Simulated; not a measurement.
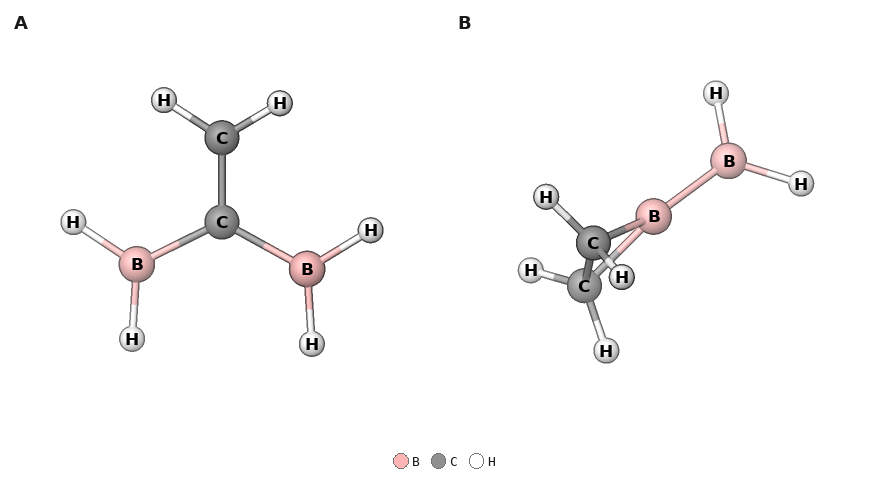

Depth is shown by fading: the farther an atom, the more it takes the colour of the background. The computed structure is the end point of a PBE-D4/def2-SVP optimisation. No frequency run is at hand to confirm it as a minimum.

Q: Can A be turned into B by a rotation alone?

A: No. They are constitutional isomers of C2H6B2: A is BC(B)=C, B is BB1CC1

Of two timed runs behind this, the shorter took 5.5 s of wall time and the longer 9.5 s, on 2 threads of AMD EPYC 7B13 or AMD EPYC 9B14. Shared hosts; development build.
